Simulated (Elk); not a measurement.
**Magnetic state of MnRh from several starts**

A self-consistent run ends on one state, which hangs on the start. Several orders of MnRh are started in Elk and their energies compared.

Main program and level: Elk 11.2.3 (patched build); PBEsol; all-electron APW+lo, Dirac cores, scalar-relativistic bands.

**1. The starting structure**

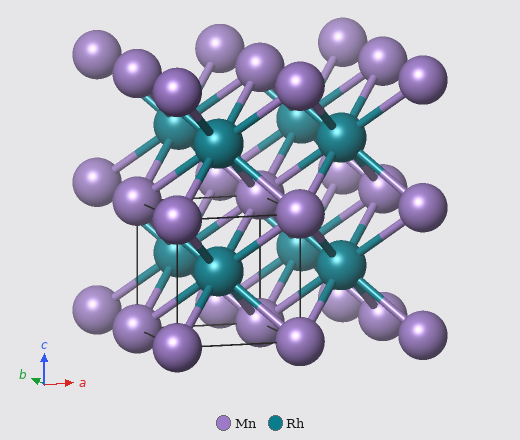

The starting structure, seen slightly off an axis (manganese light purple, rhodium blue). 2×2×2 cells are drawn. Some periodic images of atoms are drawn too.

**2. Start 1: ferro +**

Parallel moments need no larger cell; this start tests for a ferromagnetic state only.

Moments are seeded by fields in the spheres (the last three columns under atoms), set against the wanted direction and reduced each loop.

elk.in

```
tasks
  0
  33
  73

xctype
  22

rgkmax
  7.0

nempty
  12

swidth
  0.002

reducebf
  0.5

epsengy
  1e-05

maxscl
  100

lmaxi
  2

spinpol
  .true.

sppath
  './'

avec
  5.75232632336 0.00000000000 0.00000000000
  0.00000000000 5.75232632336 0.00000000000
  0.00000000000 0.00000000000 5.75232632336

atoms
  2
  'Mn.in'
  1
  0.0000000000 0.0000000000 0.0000000000   0.000000 0.000000 -0.175000
  'Rh.in'
  1
  0.5000000000 0.5000000000 0.5000000000   0.000000 0.000000 0.000000

ngridk
  8 8 8

plot3d
  0 0 0
  1 0 0
  0 1 0
  0 0 1
  16 16 16
```

Launch:

```
$ OMP_NUM_THREADS=2 elk
```

Numbers of over 12 decimals in the logs are rounded to 6 here.

What it wrote:

```text
┌─────────────────────────┐
│ Elk code version 11.2.3 │
└─────────────────────────┘

All units are atomic (Hartree, Bohr, etc.)

┌─────────────────────────────────────────────────┐
│ Ground-state run starting from atomic densities │
└─────────────────────────────────────────────────┘

Lattice vectors :
   5.752326323       0.000000000       0.000000000
   0.000000000       5.752326323       0.000000000
   0.000000000       0.000000000       5.752326323

Reciprocal lattice vectors :
   1.092285965       0.000000000       0.000000000
   0.000000000       1.092285965       0.000000000
   0.000000000       0.000000000       1.092285965

Unit cell volume      :    190.3402106
Brillouin zone volume :    1.303193964

Muffin-tin inner radius fraction :   0.1000000000E-01

Nuclei treated as point charges

Species : 1 (Mn)
 parameters loaded from : Mn.in
 name : manganese
 nuclear charge    :   -25.00000000
 electronic charge :    25.00000000
 atomic mass :    100145.9370
 muffin-tin radius :    2.367197149
 number of radial points in muffin-tin :    993
 inner part over the whole radius :   0.9994265834E-02
 number on inner part of muffin-tin    :    700
 approximate nuclear radius :   0.7074591925E-04
 number of mesh points to nuclear radius :    330
 atomic positions (lattice), magnetic fields (Cartesian) :
  1 :   0.00000000  0.00000000  0.00000000    0.00000000  0.00000000 -0.17500000

Species : 2 (Rh)
 parameters loaded from : Rh.in
 name : rhodium
 nuclear charge    :   -45.00000000
 electronic charge :    45.00000000
 atomic mass :    187585.2511
 muffin-tin radius :    2.564463578
 number of radial points in muffin-tin :   1193
 inner part over the whole radius :   0.9971196642E-02
 number on inner part of muffin-tin    :    849
 approximate nuclear radius :   0.8524867730E-04
 number of mesh points to nuclear radius :    423
 atomic positions (lattice), magnetic fields (Cartesian) :
  1 :   0.50000000  0.50000000  0.50000000    0.00000000  0.00000000  0.00000000

Total number of atoms per unit cell :    2
Total muffin-tin volume :    126.2082717
 ratio of muffin-tin to unit cell volume :   0.6630667861

Spin treatment :
 spin-polarised
 global magnetic field (Cartesian) :    0.000000000       0.000000000       0.000000000
 collinear magnetisation in z-direction

Number of Bravais lattice symmetries :   48
Number of crystal symmetries         :   48
Crystal has inversion symmetry
Real symmetric eigensolver will be used

k-point grid :      8     8     8
k-point offset :    0.000000000       0.000000000       0.000000000
k-point set is reduced with full crystal symmetry group
Total number of k-points :       35

Muffin-tin radius times maximum |G+k| :    7.000000000
 using average radius
Maximum |G+k| for APW functions       :    2.838800310
Maximum (1/2)|G+k|²                   :    4.029393600
Maximum |G| for potential and density :    12.00000000
Constant for pseudocharge density :    8
 order of it for each species :   15  15
 order of it for pair densities of each species (exact exchange by exxq0 0: 15) :    9  11
Radial integration step length :    1

G-vector grid sizes :     24    24    24
Number of G-vectors :     5497

Maximum angular momentum used for
 APW functions            :    8
 outer part of muffin-tin :    6
 inner part of muffin-tin :    2

Total nuclear charge    :   -70.00000000
Total core charge       :    38.00000000
Total valence charge    :    32.00000000
Total excess charge     :    0.000000000
Total electronic charge :    70.00000000

Effective Wigner radius, rₛ :   0.8658605748

Number of empty states         :     24
Total number of valence states :     82
Total number of core states    :     38

Third-order local-orbitals added for an l without core states : T
Total number of local-orbitals :     41

Exchange-correlation functional :     22     0     0
 PBEsol, Phys. Rev. Lett. 100, 136406 (2008)
 gradient requirement :    1
 generalised gradient approximation (GGA)

Smearing type :    3
 Fermi-Dirac
Smearing width :   0.2000000000E-02
Effective electronic temperature (K) :    631.5500496

Mixing type :    3
 Broyden mixing, J. Phys. A: Math. Gen. 17, L317 (1984)

Kohn-Sham potential initialised from atomic data

┌──────────────────────────────┐
│ Self-consistent loop started │
└──────────────────────────────┘

┌─────────────────┐
│ Loop number : 1 │
└─────────────────┘

Energies :
 Fermi                       :     0.209902
 sum of occupied eigenvalues :     -3533.1274513455
 electron kinetic            :      6148.0813853720
 core electron kinetic       :      5886.2994579720
 Coulomb                     :     -11900.919254839
 Coulomb potential           :     -9448.4403446658
 nuclear-nuclear             :     -810.38467976315
 electron-nuclear            :     -12760.066507939
 Hartree                     :      1669.5319328635
 Madelung                    :     -7176.6990825057
 xc potential                :     -232.65035151709
 xc effective B-field        :    -0.118628
 external B-field            :      0.000000
 exchange                    :     -183.23674279786
 correlation                 :     -4.007780
 electron entropic           :    -0.10688184668281E-02
 total energy                :     -5940.0834607453
 (external B-field energy excluded from total)

Density of states at Fermi energy :    81.48664320
 (states/Hartree/unit cell)

Estimated indirect band gap :   0.2771273723E-03
 from k-point 7 to k-point 13
Estimated direct band gap   :   0.3671458143E-02
 at k-point 17

Charges :
 core                        :    38.00000000
 valence                     :    32.00000000
 interstitial                :    2.516089291
 muffin-tins (core leakage)
  species : 1 (Mn)
   atom 1                    :    24.84847529     ( -0.2238839762E-06)
  species : 2 (Rh)
   atom 1                    :    42.63543542     ( -0.3136870070E-06)
 total in muffin-tins        :    67.48391071
 total calculated charge     :    69.99975755
 total charge                :    70.00000000
 error                       :   0.2424518560E-03

Moments :
 interstitial                :   0.2315387981E-01
 muffin-tins
  species : 1 (Mn)
   atom 1                    :    2.483903893
  species : 2 (Rh)
   atom 1                    :   0.2681765088
 total in muffin-tins        :    2.752080402
 total moment                :    2.775234282

┌─────────────────┐
│ Loop number : 2 │
└─────────────────┘

Energies :
 Fermi                       :     0.212072
 sum of occupied eigenvalues :     -3533.2402045426
 electron kinetic            :      6147.9537495044
 core electron kinetic       :      5885.7844471088
 Coulomb                     :     -11901.367203405
 Coulomb potential           :     -9447.8298835520
 nuclear-nuclear             :     -810.38467976315
 electron-nuclear            :     -12761.626664143
 Hartree                     :      1670.6441405018
 Madelung                    :     -7177.4522616286
 xc potential                :     -233.24060399072
 xc effective B-field        :    -0.126702
 external B-field            :      0.000000
 exchange                    :     -183.23610029596
 correlation                 :     -4.007150
 electron entropic           :    -0.11543901433097E-02
 total energy                :     -5940.6578582478
 (external B-field energy excluded from total)

Density of states at Fermi energy :    86.31492096
 (states/Hartree/unit cell)

Estimated indirect band gap :   0.7996103362E-03
 from k-point 12 to k-point 18
Estimated direct band gap   :   0.5074362086E-02
 at k-point 7

Charges :
 core                        :    38.00000000
 valence                     :    32.00000000
 interstitial                :    2.508060567
 muffin-tins (core leakage)
  species : 1 (Mn)
   atom 1                    :    24.69773920     ( -0.2238839034E-06)
  species : 2 (Rh)
   atom 1                    :    42.79420023     ( -0.3137780382E-06)
 total in muffin-tins        :    67.49193943
 total calculated charge     :    69.99975664
 total charge                :    70.00000000
 error                       :   0.2433575321E-03

Moments :
 interstitial                :   0.2887871659E-01
 muffin-tins
  species : 1 (Mn)
   atom 1                    :    2.574005428
  species : 2 (Rh)
   atom 1                    :   0.2780132721
 total in muffin-tins        :    2.852018700
 total moment                :    2.880897417

RMS change in Kohn-Sham potential (target) :    3.896022142     (  0.1000000000E-05)
Absolute change in total energy (target)   :   0.5743975025     (  0.1000000000E-04)

[... loops 3 to 18 left out ...]

┌──────────────────┐
│ Loop number : 19 │
└──────────────────┘

Energies :
 Fermi                       :     0.312019
 sum of occupied eigenvalues :     -3527.9734527885
 electron kinetic            :      6156.6086695037
 core electron kinetic       :      5886.5411624038
 Coulomb                     :     -11909.286238003
 Coulomb potential           :     -9438.0625979075
 nuclear-nuclear             :     -810.38467976315
 electron-nuclear            :     -12787.888584124
 Hartree                     :      1688.9870258845
 Madelung                    :     -7190.2549390491
 xc potential                :     -246.28195683061
 xc effective B-field        :    -0.237567
 external B-field            :      0.000000
 exchange                    :     -183.77494411738
 correlation                 :     -4.001228
 electron entropic           :    -0.75103419731726E-03
 total energy                :     -5940.4544919653
 (external B-field energy excluded from total)

Density of states at Fermi energy :    60.67748163
 (states/Hartree/unit cell)

Estimated indirect band gap :   0.9340318702E-03
 from k-point 13 to k-point 17
Estimated direct band gap   :   0.3931170862E-02
 at k-point 21

Charges :
 core                        :    38.00000000
 valence                     :    32.00000000
 interstitial                :    2.209457550
 muffin-tins (core leakage)
  species : 1 (Mn)
   atom 1                    :    23.73322264     ( -0.2238841557E-06)
  species : 2 (Rh)
   atom 1                    :    44.05731981     ( -0.3148142973E-06)
 total in muffin-tins        :    67.79054245
 total calculated charge     :    69.99974702
 total charge                :    70.00000000
 error                       :   0.2529800298E-03

Moments :
 interstitial                :   0.7460242982E-01
 muffin-tins
  species : 1 (Mn)
   atom 1                    :    3.492672489
  species : 2 (Rh)
   atom 1                    :   0.5643831058
 total in muffin-tins        :    4.057055595
 total moment                :    4.131658025

RMS change in Kohn-Sham potential (target) :   0.3996395027E-06 (  0.1000000000E-05)
Absolute change in total energy (target)   :   0.5788772796E-05 (  0.1000000000E-04)

Convergence targets achieved

┌──────────────────┐
│ Loop number : 20 │
└──────────────────┘

Energies :
 Fermi                       :     0.312019
 sum of occupied eigenvalues :     -3527.9734485148
 electron kinetic            :      6156.6086702442
 core electron kinetic       :      5886.5411637481
 Coulomb                     :     -11909.286233049
 Coulomb potential           :     -9438.0626000692
 nuclear-nuclear             :     -810.38467976315
 electron-nuclear            :     -12787.888571849
 Hartree                     :      1688.9870185631
 Madelung                    :     -7190.2549330144
 xc potential                :     -246.28195128039
 xc effective B-field        :    -0.237567
 external B-field            :      0.000000
 exchange                    :     -183.77494409398
 correlation                 :     -4.001228
 electron entropic           :    -0.75103600276200E-03
 total energy                :     -5940.4544862297
 (external B-field energy excluded from total)

Density of states at Fermi energy :    60.67762104
 (states/Hartree/unit cell)

Estimated indirect band gap :   0.9340367881E-03
 from k-point 13 to k-point 17
Estimated direct band gap   :   0.3931134620E-02
 at k-point 21

Charges :
 core                        :    38.00000000
 valence                     :    32.00000000
 interstitial                :    2.209457604
 muffin-tins (core leakage)
  species : 1 (Mn)
   atom 1                    :    23.73322314     ( -0.2238843422E-06)
  species : 2 (Rh)
   atom 1                    :    44.05731926     ( -0.3148132919E-06)
 total in muffin-tins        :    67.79054240
 total calculated charge     :    69.99974702
 total charge                :    70.00000000
 error                       :   0.2529800638E-03

Moments :
 interstitial                :   0.7460356501E-01
 muffin-tins
  species : 1 (Mn)
   atom 1                    :    3.492675198
  species : 2 (Rh)
   atom 1                    :   0.5643798569
 total in muffin-tins        :    4.057055055
 total moment                :    4.131658620

┌──────────────────────────────┐
│ Self-consistent loop stopped │
└──────────────────────────────┘

Wrote STATE.OUT
```

It took 66 s on 2 threads of Arm Neoverse V2, shared host; peak memory 0.15 GiB.

Spin moment in the muffin-tin sphere by atom:

```
atom  spin moment in the muffin-tin sphere (μB)
 Mn1                                       3.49
 Rh2                                       0.56
```

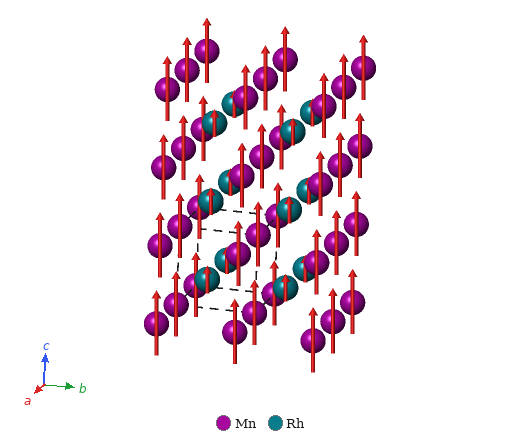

Spin moment in the muffin-tin sphere as arrows, the longest 3.49 μB. Up and down stand for the sign. Arrows give size and sign along the axis of quantisation, drawn up and down the page. Each arrow also spans its atom, so small moments look longer than they are. 2×2×3 cells are drawn. Some periodic images of atoms are drawn too.

Read from the output:

| Quantity | Value |
| --- | --- |
| density of states at the Fermi level | 2.230 states/eV/cell |
| moment between the spheres | 0.07460 μB |
| magnetization | 4.132 μB |
| final state | ferromagnetic |

After 20 cycles the largest moment stands at 3.49 μB.

[end of part 1 of 3]

[Logs and program files are shortened in this print: banners, set-up blocks, solver, clock and traceback lines can be left out without a mark of their own.]

[Logs are printed without paths, hosts, clocks, repeated set-up lines and the standing remarks that a program may print on its own settings, such as how far it seeks lower states.]

[Hosts, paths, dates, database ids (printed as entryN), source tags and the programs' standing remarks are cut or masked in the printed files.]

[Where a cell is said to come from a database of computed structures, the database is the Materials Project.]
